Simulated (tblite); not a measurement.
# Geometry relaxation of C₆H₃ClN₂S

- system: C₆H₃ClN₂S
- method: GFN2-xTB geometry optimisation, gas phase (tblite 0.8.0)

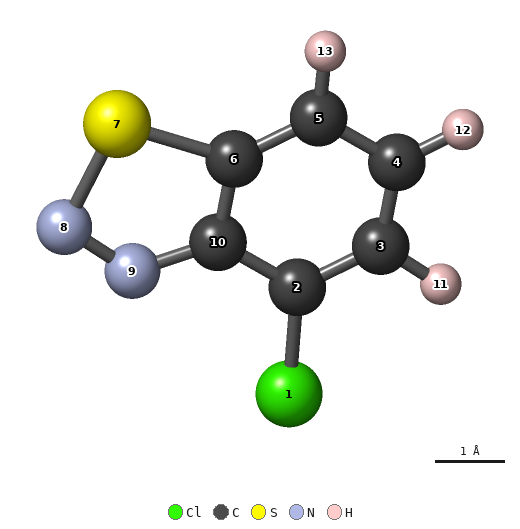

**Figure 1.** The structure as given in the input (ball-and-stick view, seen at a tilt; atoms are numbered from 1 in the order of the input). Bond lengths as drawn: C–C 1.36 to 1.42 Å, C–Cl 1.73 Å, C–H 1.08 to 1.11 Å, C–N 1.31 Å, C–S 1.84 Å, N–N 1.26 Å and N–S 1.80 Å.

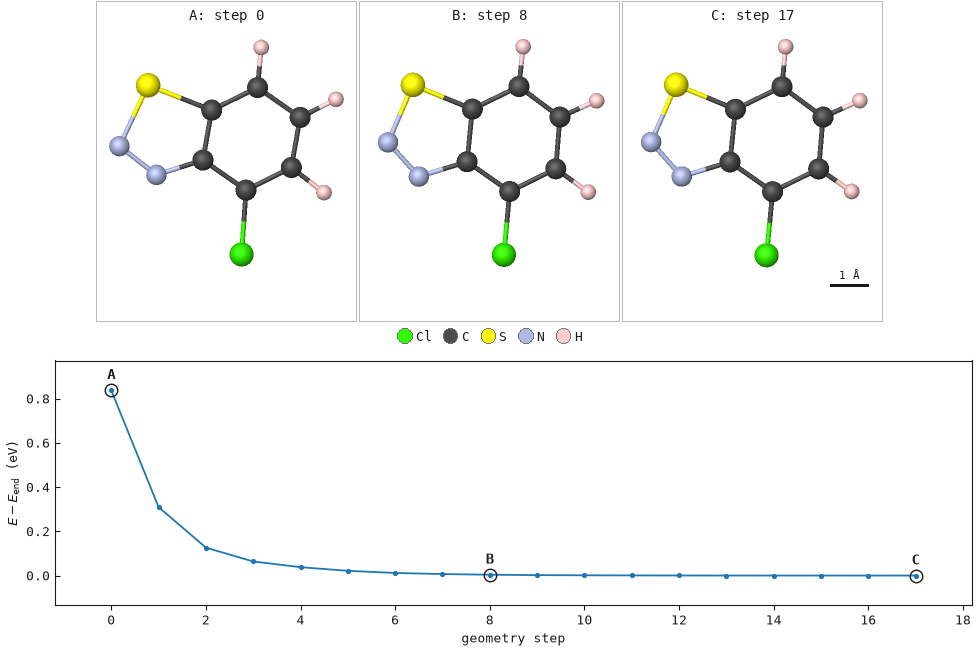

**Figure 2.** Frames of the relaxation (ball-and-stick view, seen at a tilt) above the curves, on which the letters mark them (steps are counted from 0).

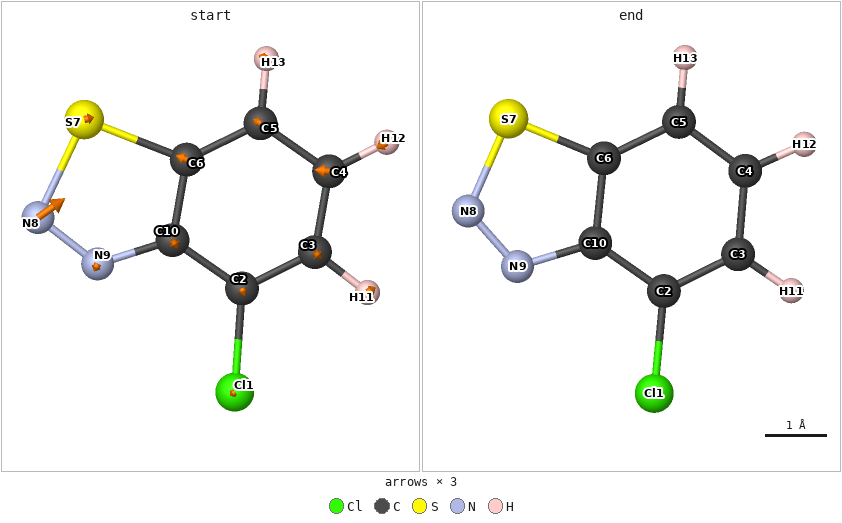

**Figure 3.** Before (left) and after (right) the relaxation, at one scale (ball-and-stick view, seen at a tilt). The orange arrows give the displacements, magnified 3 times. N8 moves most after the best rigid fit: 0.19 Å. Largest moves by element: N 0.19 Å, C 0.08 Å, H 0.07 Å, S 0.06 Å, Cl 0.03 Å. Among the contacts that change: S7–N8 1.804 → 1.677 Å, C6–S7 1.838 → 1.727 Å, C6–C10 1.362 → 1.421 Å, N9–C10 1.309 → 1.354 Å. Among the angles that change: S7–N8–N9 102.7° → 114.8°, N8–N9–C10 124.6° → 115.0°, C3–C4–H12 126.5° → 118.7°. The energy falls by 0.838 eV in 17 geometry steps. Largest force component: 4.8 eV/Å at the start, 0.006 eV/Å at the end. (Atoms are counted from 1 in the order of the input.)

These pictures come from the run below.

## The input
```
{"job": {"kind": "relax", "xc": "GFN2-xTB", "basis": "xTB"}, "charge": 0, "multiplicity": 1}
Cl    -0.109000     3.048000     0.095600
C     -0.220200     1.320900     0.025900
C     -1.432100     0.714100    -0.018000
C     -1.661400    -0.631800    -0.081700
C     -0.512100    -1.435600    -0.057600
C      0.716000    -0.829600    -0.010200
S      2.428000    -1.498900     0.017700
N      3.189900     0.134000     0.103000
N      2.190500     0.908300     0.095800
C      0.944100     0.512000     0.048400
H     -2.313300     1.388400    -0.026800
H     -2.620500    -1.116800    -0.116200
H     -0.604200    -2.512600    -0.093600
```

The first line tells a small driver script what to run in tblite; the rest is the geometry in Å.

Launched with:
```bash
OMP_NUM_THREADS=1 python <driver script> task.json out
```

## What the program printed
```
step      E/eV     max force
  0    -760.98695    4.871
  1    -761.51558    2.786
  2    -761.69891    1.255
  3    -761.76156    0.628
  4    -761.78731    0.535
  5    -761.80394    0.291
  6    -761.81349    0.243
  7    -761.81851    0.158
  8    -761.82149    0.128
  9    -761.82322    0.111
 10    -761.82408    0.069
 11    -761.82458    0.049
 12    -761.82490    0.046
 13    -761.82509    0.035
 14    -761.82518    0.033
 15    -761.82523    0.017
 16    -761.82525    0.013
 17    -761.82526    0.007
```

## Trajectory as extended XYZ (Å, eV, eV/Å), 8 of the 18 frames kept, from step=0 to step=17
```
13
Properties=species:S:1:pos:R:3:forces:R:3 step=0 energy=-760.98695
Cl   -0.1090    3.0480    0.0956    0.0560  -0.3860  -0.0250
C    -0.2202    1.3209    0.0259    1.1780   0.6910   0.1850
C    -1.4321    0.7141   -0.0180   -2.3930   1.8410  -0.1320
C    -1.6614   -0.6318   -0.0817    1.7090  -1.5990   0.1500
C    -0.5121   -1.4356   -0.0576   -0.9510  -0.5890  -0.1500
C     0.7160   -0.8296   -0.0102    2.5730  -2.5630   0.0490
S     2.4280   -1.4989    0.0177   -0.2320   0.1130   0.0250
N     3.1899    0.1340    0.1030   -4.7580  -1.0180  -0.2220
N     2.1905    0.9083    0.0958    3.7010   1.7440   0.2140
C     0.9441    0.5120    0.0484   -1.4440   1.8400  -0.0960
H    -2.3133    1.3884   -0.0268    0.5580  -0.4330   0.0150
H    -2.6205   -1.1168   -0.1162   -0.0970   0.3030  -0.0140
H    -0.6042   -2.5126   -0.0936    0.1000   0.0560   0.0020
13
Properties=species:S:1:pos:R:3:forces:R:3 step=2 energy=-761.69891
Cl   -0.1060    3.0418    0.0951    0.1120   0.1360   0.0010
C    -0.2166    1.3374    0.0301   -0.3460  -0.1860   0.0480
C    -1.4662    0.7403   -0.0216    0.2650  -0.1610  -0.0560
C    -1.6304   -0.6477   -0.0771    0.4460   0.1130   0.0940
C    -0.5096   -1.4533   -0.0608    0.9160   0.2370  -0.0120
C     0.7760   -0.8765   -0.0083    0.1290   0.3710   0.0420
S     2.4174   -1.4997    0.0182   -0.1940   0.2200   0.0230
N     3.0979    0.0841    0.0974   -1.0730  -0.6460  -0.0720
N     2.2339    0.9695    0.1003   -0.4430  -0.2730  -0.0130
C     0.9333    0.5415    0.0460    0.2820   0.0840  -0.0360
H    -2.3124    1.3864   -0.0266   -0.4740   0.2230  -0.0090
H    -2.6189   -1.1075   -0.1165    0.3800   0.3030   0.0100
H    -0.6027   -2.5159   -0.0938    0.0000  -0.4210  -0.0200
13
Properties=species:S:1:pos:R:3:forces:R:3 step=5 energy=-761.80394
Cl   -0.0981    3.0476    0.0951    0.0530   0.0560   0.0030
C    -0.2287    1.3383    0.0339   -0.1110   0.2690   0.0020
C    -1.4693    0.7423   -0.0250   -0.0540   0.0630   0.0190
C    -1.5929   -0.6481   -0.0712    0.1600   0.0430  -0.0020
C    -0.4689   -1.4568   -0.0624   -0.1860  -0.0320   0.0030
C     0.7874   -0.8589   -0.0062   -0.1180  -0.1200  -0.0180
S     2.4008   -1.4949    0.0195   -0.2000  -0.1830  -0.0020
N     3.0436    0.0383    0.0931    0.1260   0.1190   0.0090
N     2.2110    0.9631    0.0995    0.1030  -0.0940  -0.0150
C     0.9264    0.5534    0.0436   -0.2190  -0.0100   0.0080
H    -2.3344    1.3905   -0.0275   -0.0230  -0.1840  -0.0160
H    -2.5857   -1.0857   -0.1154    0.2700   0.0450   0.0130
H    -0.5956   -2.5287   -0.0947    0.1990   0.0270  -0.0040
13
Properties=species:S:1:pos:R:3:forces:R:3 step=7 energy=-761.81851
Cl   -0.0930    3.0539    0.0953    0.0350   0.1380   0.0060
C    -0.2362    1.3511    0.0348    0.0420   0.0740  -0.0050
C    -1.4714    0.7465   -0.0246    0.0630   0.0480   0.0220
C    -1.5775   -0.6443   -0.0700   -0.0550   0.1070  -0.0110
C    -0.4671   -1.4609   -0.0625   -0.0640   0.0310   0.0080
C     0.7812   -0.8568   -0.0066    0.0210  -0.0900  -0.0050
S     2.3861   -1.5038    0.0197   -0.0820  -0.1180  -0.0010
N     3.0402    0.0342    0.0926    0.0080  -0.0220  -0.0010
N     2.2065    0.9529    0.0982   -0.0230   0.1240  -0.0050
C     0.9137    0.5553    0.0436    0.0900  -0.0130   0.0110
H    -2.3424    1.3808   -0.0287   -0.1030  -0.1190  -0.0140
H    -2.5623   -1.0782   -0.1144   -0.0430  -0.0820   0.0000
H    -0.5824   -2.5301   -0.0952    0.1130  -0.0770  -0.0080
13
Properties=species:S:1:pos:R:3:forces:R:3 step=10 energy=-761.82408
Cl   -0.0875    3.0674    0.0959    0.0290   0.0170   0.0010
C    -0.2335    1.3610    0.0350    0.0170  -0.0010   0.0030
C    -1.4682    0.7530   -0.0228   -0.0070  -0.0110  -0.0020
C    -1.5761   -0.6381   -0.0703   -0.0260  -0.0470   0.0020
C    -0.4700   -1.4610   -0.0620    0.0170   0.0070  -0.0020
C     0.7788   -0.8589   -0.0068   -0.0140   0.0670   0.0100
S     2.3758   -1.5135    0.0200    0.0230   0.0520   0.0060
N     3.0370    0.0310    0.0922   -0.0110  -0.0540  -0.0050
N     2.2056    0.9524    0.0972    0.0360  -0.0500  -0.0010
C     0.9135    0.5563    0.0442   -0.0050   0.0290  -0.0040
H    -2.3542    1.3670   -0.0302   -0.0220  -0.0330  -0.0020
H    -2.5575   -1.0813   -0.1140   -0.0560  -0.0060  -0.0010
H    -0.5682   -2.5347   -0.0962    0.0190   0.0300  -0.0050
13
Properties=species:S:1:pos:R:3:forces:R:3 step=12 energy=-761.82490
Cl   -0.0848    3.0708    0.0961    0.0150  -0.0270  -0.0010
C    -0.2324    1.3627    0.0351   -0.0460   0.0050   0.0010
C    -1.4676    0.7530   -0.0226   -0.0190  -0.0280  -0.0050
C    -1.5780   -0.6393   -0.0704   -0.0070  -0.0130   0.0040
C    -0.4700   -1.4600   -0.0620   -0.0050   0.0030  -0.0020
C     0.7778   -0.8559   -0.0062   -0.0050   0.0180   0.0040
S     2.3754   -1.5125    0.0204   -0.0200   0.0010   0.0030
N     3.0365    0.0271    0.0919    0.0240  -0.0110  -0.0010
N     2.2075    0.9509    0.0971    0.0350  -0.0010  -0.0010
C     0.9144    0.5581    0.0442   -0.0050   0.0230   0.0000
H    -2.3576    1.3625   -0.0306    0.0160  -0.0180   0.0000
H    -2.5612   -1.0827   -0.1140    0.0040   0.0210   0.0010
H    -0.5645   -2.5339   -0.0966    0.0120   0.0280  -0.0040
13
Properties=species:S:1:pos:R:3:forces:R:3 step=15 energy=-761.82523
Cl   -0.0827    3.0702    0.0961   -0.0050  -0.0110  -0.0010
C    -0.2342    1.3631    0.0352    0.0100  -0.0120   0.0000
C    -1.4685    0.7513   -0.0228    0.0030   0.0040   0.0010
C    -1.5789   -0.6405   -0.0701   -0.0010   0.0040   0.0000
C    -0.4699   -1.4589   -0.0620    0.0040   0.0060   0.0010
C     0.7770   -0.8531   -0.0057    0.0010   0.0020   0.0010
S     2.3732   -1.5127    0.0208   -0.0130  -0.0110   0.0020
N     3.0375    0.0248    0.0916   -0.0040   0.0070  -0.0010
N     2.2101    0.9504    0.0968   -0.0030   0.0080  -0.0020
C     0.9149    0.5605    0.0443    0.0090   0.0000   0.0020
H    -2.3585    1.3594   -0.0308   -0.0060   0.0030   0.0000
H    -2.5625   -1.0818   -0.1140   -0.0030   0.0020   0.0000
H    -0.5618   -2.5322   -0.0972    0.0080  -0.0020  -0.0030
13
Properties=species:S:1:pos:R:3:forces:R:3 step=17 energy=-761.82526
Cl   -0.0828    3.0695    0.0960   -0.0040  -0.0020  -0.0010
C    -0.2341    1.3626    0.0352    0.0040  -0.0020   0.0000
C    -1.4685    0.7513   -0.0227    0.0010   0.0040   0.0010
C    -1.5790   -0.6404   -0.0701   -0.0010   0.0000   0.0000
C    -0.4698   -1.4586   -0.0620    0.0000   0.0020   0.0000
C     0.7770   -0.8528   -0.0056   -0.0020  -0.0010   0.0010
S     2.3723   -1.5132    0.0209    0.0020   0.0030   0.0020
N     3.0375    0.0250    0.0916   -0.0020  -0.0020  -0.0010
N     2.2104    0.9507    0.0967   -0.0020  -0.0030  -0.0010
C     0.9153    0.5607    0.0444   -0.0010  -0.0020   0.0000
H    -2.3587    1.3593   -0.0308   -0.0010   0.0030   0.0000
H    -2.5627   -1.0816   -0.1139   -0.0020   0.0000   0.0000
H    -0.5612   -2.5320   -0.0974    0.0060   0.0010  -0.0030
```

## Key numbers

```json
{"quantity": "outcome", "value": "converged"}
{"quantity": "total energy", "value": "−761.8253 eV"}
{"quantity": "hardware", "value": "1 CPU thread, shared host"}
{"quantity": "peak memory", "value": "0.18 GiB"}
```
